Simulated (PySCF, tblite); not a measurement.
**C5H10Ge: geometry, infrared bands and NMR shifts**

What infrared bands and NMR shifts should C5H10Ge (`C=C[CH2][GeH2][CH]=C`) show?

Programs: tblite 0.8.0 and PySCF 2.14.0, with density-fitted response routines of our own. Each step states its level of theory. These are calculated values for one molecule in the gas phase, unless marked as measured. Atoms are numbered from 0 throughout.

## Step 1: The molecule as given

16 atoms, charge 0, multiplicity 1; geometry from: force field or distance geometry start.

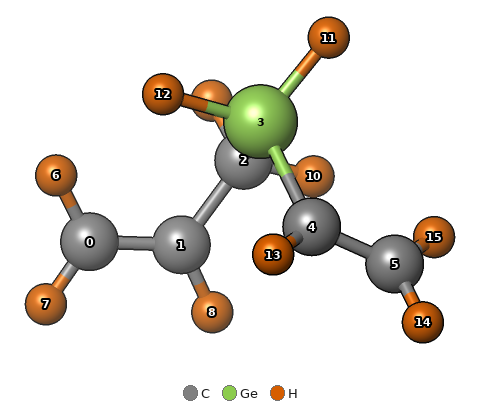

The starting geometry (carbon grey, germanium green, hydrogen orange), atoms numbered.

## Step 2: Relaxing the molecule with GFN2-xTB

What the job is given:

```
{"job": {"kind": "relax", "xc": "GFN2-xTB", "basis": "xTB"}, "charge": 0, "multiplicity": 1}
C     -2.290500    -0.643500     0.812600
C     -1.357700    -1.021700    -0.057200
C     -0.791000    -0.094400    -1.078600
Ge     0.296500     1.296100    -0.255400
C      1.703400     0.459600     0.777600
C      2.584600    -0.341200     0.177300
H     -2.689100     0.375500     0.793200
H     -2.682900    -1.338700     1.546600
H     -0.989400    -2.054100    -0.016200
H     -1.630800     0.382000    -1.648300
H     -0.166700    -0.663200    -1.791800
H      0.911600     2.185300    -1.345100
H     -0.585500     2.152000     0.705800
H      1.774000     0.650200     1.833800
H      3.374600    -0.795100     0.766400
H      2.531400    -0.539800    -0.873100
```

The run is started by

```
> OMP_NUM_THREADS=1 python probes_run.py task.json out
```

This one command runs all jobs of the session in turn.

The log of the run:

```text
step      E/eV     max force
  0    -479.69104    1.223
  1    -479.74692    0.777
  2    -479.76768    0.395
  3    -479.77559    0.204
  4    -479.78166    0.200
  5    -479.78613    0.230
  6    -479.78971    0.207
  7    -479.79203    0.153
  8    -479.79395    0.125
  9    -479.79544    0.108
 10    -479.79642    0.067
 11    -479.79696    0.058
 12    -479.79754    0.073
 13    -479.79825    0.072
 14    -479.79892    0.068
 15    -479.79952    0.066
 16    -479.80014    0.064
 17    -479.80094    0.081
 18    -479.80197    0.078
 19    -479.80314    0.082
 20    -479.80430    0.083
 21    -479.80547    0.087
 22    -479.80674    0.091
 23    -479.80812    0.105
 24    -479.80952    0.102
 25    -479.81080    0.080
 26    -479.81186    0.078
 27    -479.81279    0.085
 28    -479.81375    0.097
 29    -479.81469    0.083
 30    -479.81552    0.069
 31    -479.81628    0.077
 32    -479.81712    0.110
 33    -479.81821    0.118
 34    -479.81949    0.089
 35    -479.82066    0.081
 36    -479.82168    0.075
 37    -479.82280    0.109
 38    -479.82406    0.107
 39    -479.82513    0.090
 40    -479.82587    0.063
 41    -479.82651    0.072
 42    -479.82732    0.113
 43    -479.82819    0.117
 44    -479.82922    0.098
 45    -479.82997    0.064
 46    -479.83044    0.057
 47    -479.83091    0.070
 48    -479.83185    0.095
 49    -479.83281    0.105
 50    -479.83368    0.078
 51    -479.83442    0.069
 52    -479.83529    0.102
 53    -479.83637    0.100
 54    -479.83744    0.086
 55    -479.83824    0.099
 56    -479.83867    0.102
 57    -479.83956    0.085
 58    -479.84045    0.060
 59    -479.84130    0.049
 60    -479.84186    0.062
 61    -479.84249    0.085
 62    -479.84326    0.091
 63    -479.84462    0.103
 64    -479.84585    0.084
 65    -479.84684    0.094
 66    -479.84777    0.080
 67    -479.84855    0.070
 68    -479.84900    0.048
 69    -479.84923    0.042
 70    -479.84941    0.040
 71    -479.84959    0.043
 72    -479.84987    0.035
 73    -479.84999    0.027
 74    -479.85009    0.023
 75    -479.85017    0.030
 76    -479.85030    0.032
 77    -479.85047    0.033
 78    -479.85063    0.030
 79    -479.85076    0.024
 80    -479.85086    0.024
 81    -479.85098    0.026
 82    -479.85114    0.025
 83    -479.85131    0.027
 84    -479.85148    0.035
 85    -479.85166    0.041
 86    -479.85184    0.036
 87    -479.85202    0.038
 88    -479.85221    0.043
 89    -479.85244    0.040
 90    -479.85271    0.049
 91    -479.85295    0.037
 92    -479.85311    0.033
 93    -479.85323    0.029
 94    -479.85338    0.036
 95    -479.85361    0.048
 96    -479.85384    0.038
 97    -479.85399    0.023
 98    -479.85408    0.025
 99    -479.85417    0.026
100    -479.85430    0.034
101    -479.85443    0.037
102    -479.85453    0.022
103    -479.85458    0.015
104    -479.85462    0.016
105    -479.85468    0.030
106    -479.85480    0.048
107    -479.85496    0.046
108    -479.85516    0.035
109    -479.85535    0.045
110    -479.85554    0.034
111    -479.85573    0.050
112    -479.85593    0.048
113    -479.85616    0.033
114    -479.85637    0.051
115    -479.85668    0.066
116    -479.85717    0.081
117    -479.85814    0.107
118    -479.85902    0.182
119    -479.86118    0.125
120    -479.86215    0.100
121    -479.86343    0.084
122    -479.86436    0.093
123    -479.86645    0.183
124    -479.86788    0.102
125    -479.86923    0.091
126    -479.86972    0.177
127    -479.87014    0.073
128    -479.87054    0.054
129    -479.87078    0.055
130    -479.87099    0.042
131    -479.87120    0.036
132    -479.87137    0.034
133    -479.87155    0.028
134    -479.87174    0.031
135    -479.87198    0.049
136    -479.87219    0.038
137    -479.87230    0.083
138    -479.87253    0.029
139    -479.87268    0.023
140    -479.87284    0.027
141    -479.87292    0.025
142    -479.87302    0.021
143    -479.87311    0.020
144    -479.87317    0.021
145    -479.87321    0.015
146    -479.87324    0.018
147    -479.87328    0.019
148    -479.87332    0.012
149    -479.87335    0.018
150    -479.87337    0.010
```

Hardware: 1 thread of Arm Neoverse N1, shared host.

Relaxation path: (not every step is listed)

```
step  energy from step 0 (eV)  largest force (eV/Å)
   0                   0.0000                1.2229
   1                  -0.0559                0.7766
   2                  -0.0766                0.3948
   3                  -0.0846                0.2037
   4                  -0.0906                0.2001
   5                  -0.0951                0.2303
   6                  -0.0987                0.2074
   7                  -0.1010                0.1531
   8                  -0.1029                0.1255
  21                  -0.1144                0.0874
  34                  -0.1284                0.0888
  47                  -0.1399                0.0701
  60                  -0.1508                0.0619
  73                  -0.1590                0.0270
  86                  -0.1608                0.0364
  99                  -0.1631                0.0264
 112                  -0.1649                0.0485
 125                  -0.1782                0.0909
 138                  -0.1815                0.0290
 145                  -0.1822                0.0147
 146                  -0.1822                0.0180
 147                  -0.1822                0.0191
 148                  -0.1823                0.0116
 149                  -0.1823                0.0185
 150                  -0.1823                0.0095
```

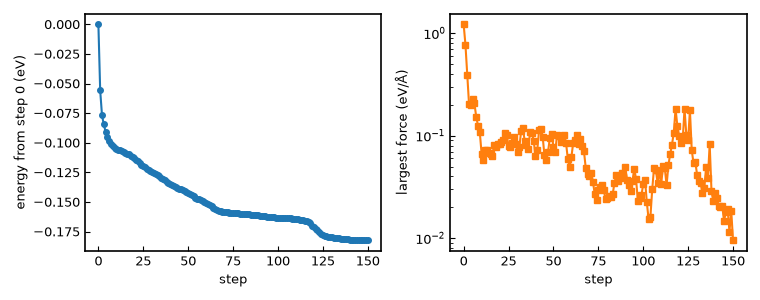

Energy and largest force along the relaxation.

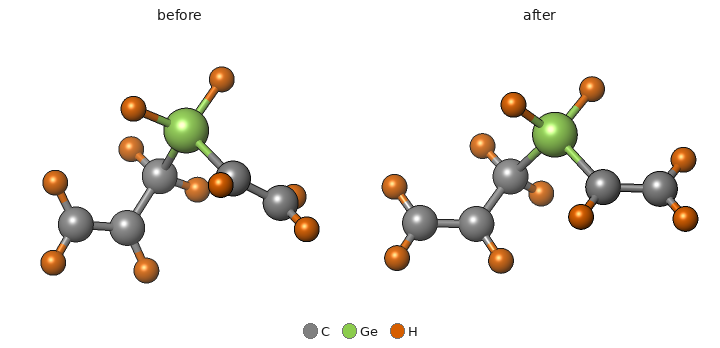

Before and after, at one scale.

Close pairs (by a distance rule), those that changed most:

```
   bond  before (Å)  after (Å)  change (Å)
Ge3–H12       1.560      1.506      -0.054
 C2–Ge3       1.948      1.996      +0.048
  C2–H9       1.121      1.090      -0.031
Ge3–H11       1.535      1.509      -0.026
  C0–H6       1.094      1.078      -0.016
 Ge3–C4       1.936      1.951      +0.016
 C2–H10       1.105      1.092      -0.013
  C1–H8       1.097      1.084      -0.013
```

The final coordinates are the input of the step that follows.

## Step 3: Infrared spectrum with GFN2-xTB

What the job is given:

```
{"job": {"kind": "ir", "xc": "GFN2-xTB", "basis": "xTB"}, "charge": 0, "multiplicity": 1}
C     -2.732206    -0.670410     0.735410
C     -1.551465    -0.882902     0.181412
C     -0.998900    -0.098471    -0.952387
Ge     0.445777     1.129846    -0.329333
C      1.844177     0.157992     0.623033
C      3.064494    -0.045351     0.154568
H     -3.397386     0.095063     0.368922
H     -3.086751    -1.253910     1.567954
H     -0.903281    -1.660718     0.568008
H     -1.781831     0.490412    -1.430559
H     -0.567325    -0.767221    -1.699921
H      1.050490     1.852266    -1.507716
H     -0.152300     2.168254     0.583242
H      1.575802    -0.250606     1.590334
H      3.813035    -0.603870     0.697165
H      3.370071     0.348568    -0.802494
```

The log of the run:

```text
mode    cm-1     km/mol
  1      37.0      0.13
  2      51.2      0.03
  3      81.4      0.10
  4     127.6      0.44
  5     213.2      1.91
  6     249.0      1.11
  7     395.3      8.56
  8     419.1     44.31
  9     471.4     14.52
 10     514.3     17.83
 11     557.1     39.29
 12     632.2     22.01
 13     659.8    203.18
 14     702.1    100.34
 15     793.9    120.77
 16     821.9    178.01
 17     882.5     17.02
 18     914.5     22.06
 19     950.2     14.69
 20     994.2      9.75
 21    1014.7     14.52
 22    1028.5     10.36
 23    1044.3     14.88
 24    1160.9     38.52
 25    1185.1      4.08
 26    1251.4      4.20
 27    1292.8      4.02
 28    1404.5      1.47
 29    1409.7      6.12
 30    1444.8      0.45
 31    1656.8      6.18
 32    1707.3     24.68
 33    1917.8    318.69
 34    1990.6    528.83
 35    2946.7     36.90
 36    2973.5     24.56
 37    3014.7     39.26
 38    3033.8     47.32
 39    3063.6     38.07
 40    3087.5     43.53
 41    3093.1     27.37
 42    3122.4     53.48
```

The strongest bands and the atoms that carry them (share of the mass-weighted mode):

```
cm⁻¹  km/mol                                 atoms
 660   203.2                    H12 45 %, H11 18 %
 702   100.3            H11 25 %, C2 22 %, C1 16 %
 794   120.8  H10 25 %, C2 25 %, H9 21 %, H12 15 %
 822   178.0                    H12 48 %, H11 47 %
1918   318.7                    H11 64 %, H12 35 %
1991   528.8                    H12 63 %, H11 35 %
3034    47.3                               H8 91 %
3122    53.5                      H7 69 %, H6 20 %
```

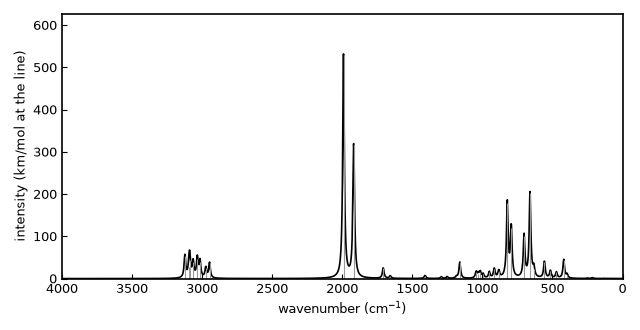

The infrared spectrum from these modes, unscaled. Lines are broadened to a width of 14 cm⁻¹ (Lorentzian).

## Step 4: NMR shieldings: PBE0/pcSseg-1

The job, as its differences from that of step 3:

```diff
@@ -1,2 +1,2 @@
-{"job": {"kind": "ir", "xc": "GFN2-xTB", "basis": "xTB"}, "charge": 0, "multiplicity": 1}
+{"job": {"kind": "nmr", "xc": "PBE0", "basis": "pcSseg-1"}, "charge": 0, "multiplicity": 1}
 C     -2.732206    -0.670410     0.735410
```

With the program's defaults for keys left out, this is: GIAO PBE0/pcSseg-1 NMR shielding, non-relativistic, gas phase.

The log of the run:

```text
coarse grid: 58040 points
cycle   1  E = -2272.6591671251  dE = -2.109e-01  |g| = 9.280e-01  |ddm| = 3.590e+00
cycle   2  E = -2272.6301875334  dE =  2.898e-02  |g| = 9.585e-01  |ddm| = 1.023e+00
cycle   3  E = -2272.7432315390  dE = -1.130e-01  |g| = 7.894e-02  |ddm| = 6.487e-01
cycle   4  E = -2272.7442137624  dE = -9.822e-04  |g| = 1.738e-02  |ddm| = 7.939e-02
cycle   5  E = -2272.7442785950  dE = -6.483e-05  |g| = 7.372e-03  |ddm| = 1.961e-02
cycle   6  E = -2272.7442922030  dE = -1.361e-05  |g| = 1.766e-03  |ddm| = 6.871e-03
cycle   7  E = -2272.7442929494  dE = -7.464e-07  |g| = 5.148e-04  |ddm| = 1.877e-03
final grid: 122800 points
cycle   8  E = -2272.7442975009  dE = -8.012e-09  |g| = 6.435e-04  |ddm| = 1.670e-03
cycle   9  E = -2272.7442974236  dE =  7.723e-08  |g| = 8.359e-04  |ddm| = 1.273e-03
cycle  10  E = -2272.7442976077  dE = -1.841e-07  |g| = 1.219e-04  |ddm| = 7.254e-04
cycle  11  E = -2272.7442976114  dE = -3.654e-09  |g| = 1.123e-05  |ddm| = 9.136e-05
cycle  12  E = -2272.7442976114  dE = -2.956e-11  |g| = 3.598e-06  |ddm| = 9.713e-06
converged SCF energy = -2272.7442976114

GIAO shielding tensors (ppm)
atom      isotropic    diamagn.    paramagn.     s11        s22        s33       span
  0 C       67.604     253.010    -185.406    -43.843     90.192    156.464    200.306
  1 C       42.493     256.538    -214.044    -82.011     46.942    162.550    244.561
  2 C      159.948     250.853     -90.904    143.587    157.441    178.817     35.230
  3 Ge    1457.271    2756.111   -1298.840   1394.890   1439.414   1537.508    142.618
  4 C       45.477     260.046    -214.570    -74.075     32.286    178.219    252.295
  5 C       44.693     253.170    -208.477    -79.509     53.831    159.756    239.264
  6 H       26.338      30.955      -4.617     22.768     25.493     30.753      7.985
  7 H       26.511      29.535      -3.024     23.381     25.414     30.739      7.358
  8 H       25.453      33.103      -7.650     23.066     23.967     29.326      6.261
  9 H       29.742      32.021      -2.279     25.577     28.238     35.411      9.834
 10 H       29.673      31.438      -1.765     25.525     28.155     35.339      9.814
 11 H       27.459      30.572      -3.113     21.343     22.461     38.574     17.231
 12 H       27.601      30.168      -2.567     21.595     22.767     38.441     16.846
 13 H       25.000      33.068      -8.068     22.650     23.734     28.616      5.966
 14 H       25.203      28.693      -3.490     21.825     24.389     29.394      7.569
 15 H       25.499      31.086      -5.587     21.507     24.278     30.712      9.205
```

It took 53 s on 1 thread of Arm Neoverse N1, shared host; peak memory 0.96 GiB.

The references, computed at this level on geometries of the same kind, shield at (ppm): 1H TMS 31.72, 13C TMS 186.9, 73Ge GeMe4 1331. Their shielding less the atom's gives the shift. The references are single molecules in the gas phase. Atoms listed in one row are averaged.

```
   atoms                                  environment  σ (ppm)  δ (ppm)
      C1                                    alkene CH     42.5    144.4
      C5                         terminal =CH2 carbon     44.7    142.2
      C4                                    alkene CH     45.5    141.4
      C0                         terminal =CH2 carbon     67.6    119.3
      C2                 allylic sp3 CH2 bonded to Ge    159.9     27.0
     H13                     hydrogen on an alkene CH    25.00     6.72
     H14           hydrogen on a terminal =CH2 carbon    25.20     6.51
      H8                     hydrogen on an alkene CH    25.45     6.26
     H15           hydrogen on a terminal =CH2 carbon    25.50     6.22
      H6           hydrogen on a terminal =CH2 carbon    26.34     5.38
      H7           hydrogen on a terminal =CH2 carbon    26.51     5.21
H11, H12        hydrogen on a germanium bonded to 2 C    27.53     4.19
 H9, H10  hydrogen on an allylic sp3 CH2 bonded to Ge    29.71     2.01
     Ge3                 germanium bonded to 2 C, 2 H     1457     -126
```

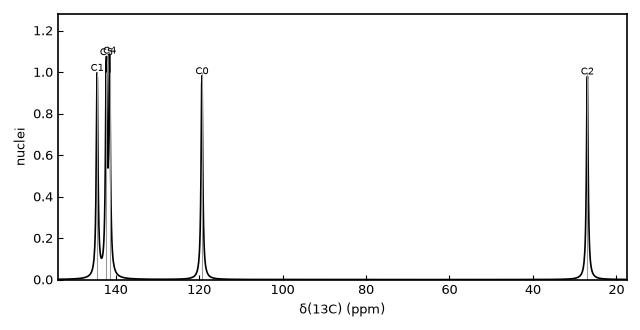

13C lines at the computed shifts, without couplings. Lines are broadened to a width of 0.47 ppm (Lorentzian).

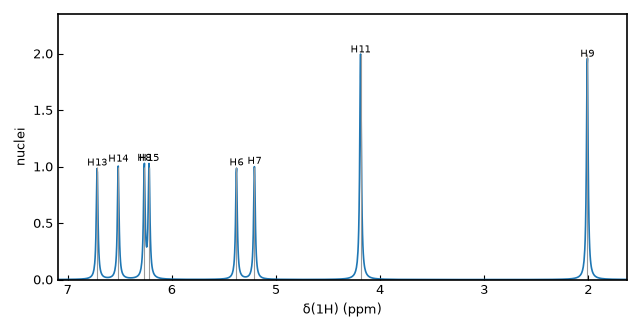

1H lines at the computed shifts, without couplings. Lines are broadened to a width of 0.02 ppm (Lorentzian).

Charges from the same density, by scheme (e):

```
atoms  Mulliken    IAO  Hirshfeld  ESP fit
   C0     -0.15  -0.34      -0.12    -0.57
   C1     -0.24  -0.13      -0.04     0.00
   C2     -0.43  -0.50      -0.15    -0.32
  Ge3      0.51   0.64       0.34     0.42
   C4     -0.50  -0.38      -0.13    -0.26
   C5     -0.13  -0.28      -0.09    -0.36
```

IAO charges:

C0 -0.34; C1 -0.13; C2 -0.50; Ge3 0.64; C4 -0.38; C5 -0.28; H6 0.14; H7 0.15; H8 0.14; H9 0.15; H10 0.15; H11 -0.10; H12 -0.10; H13 0.15; H14 0.15; H15 0.14

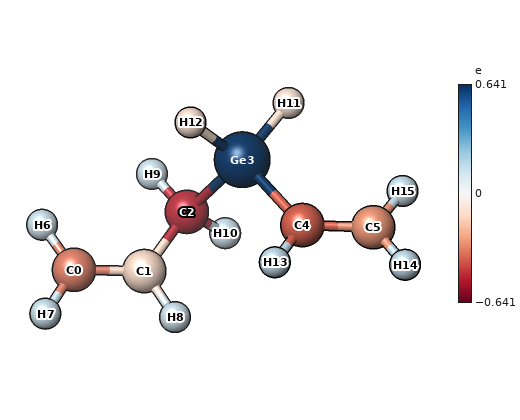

IAO charges, as colours on the atoms.

Mayer bond orders: C0–C1 1.97, C1–C2 1.04, C2–Ge3 0.92, Ge3–C4 0.89, C4–C5 1.96.

Orbitals, density, ELF and potential are computed afterwards from the orbital file.

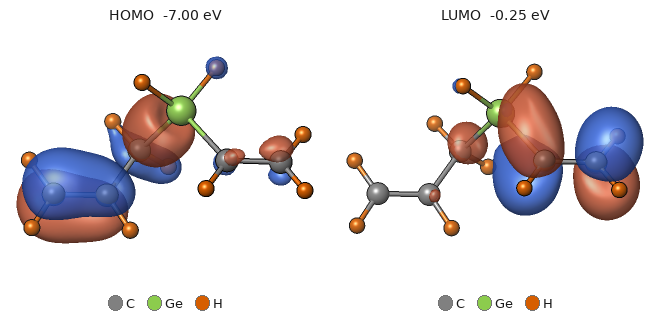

Frontier orbitals at PBE0/pcSseg-1; each surface holds 70 % of the orbital's density, blue and red mark the sign.

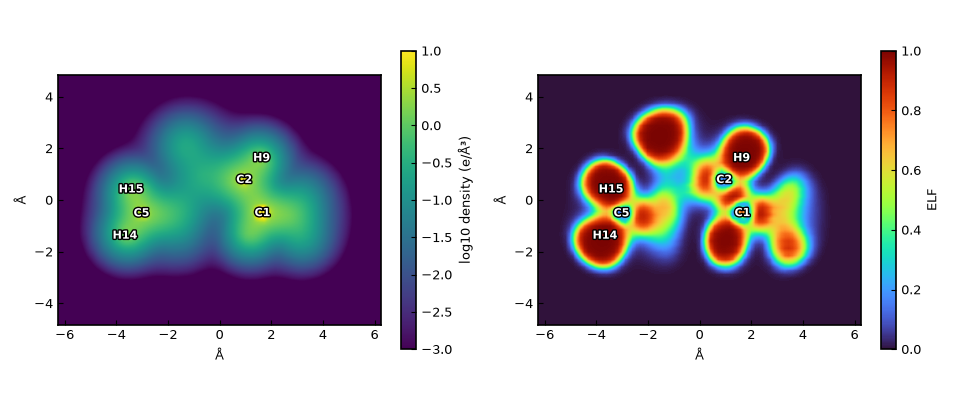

Density (left) and ELF (right) in a plane through or near 6 of the atoms.

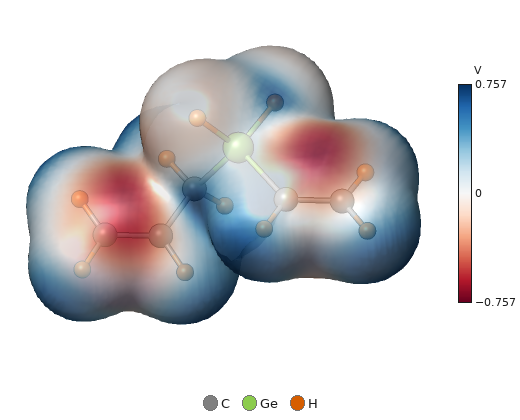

The potential that a unit positive charge feels on the 0.002 e/bohr³ surface, from -0.72 V near C0 to 0.76 V near H14.

## Step 5: Summary of results

```
                                                              quantity                                               value
                             strongest single infrared mode (GFN2-xTB)                               1991 cm⁻¹, 529 km/mol
                                          zero-point energy (GFN2-xTB)                                       77.6 kcal/mol
                                13C shifts against TMS (PBE0/pcSseg-1)                144.4, 142.2, 141.4, 119.3, 27.0 ppm
1H shifts against TMS (PBE0/pcSseg-1, means over atoms taken as alike)  6.72, 6.51, 6.26, 6.22, 5.38, 5.21, 4.19, 2.01 ppm
                             73Ge shifts against GeMe4 (PBE0/pcSseg-1)                                            -126 ppm
                                 surface potential, least and greatest                                  -0.72 V and 0.76 V
```

In words: Over 150 steps the energy fell by 0.182 eV; of the close pairs, Ge3–H12 changed most, 1.560 to 1.506 Å. No mode is imaginary among the 42: a minimum at this level. The strongest single mode, at 1991 cm⁻¹, moves mainly H12 and H11. Unscaled tight-binding wavenumbers are off by several per cent, some by more. Its intensities can rank the bands wrongly. Spin-orbit coupling is left out, which matters for shieldings and couplings at and beside the heavy atoms.
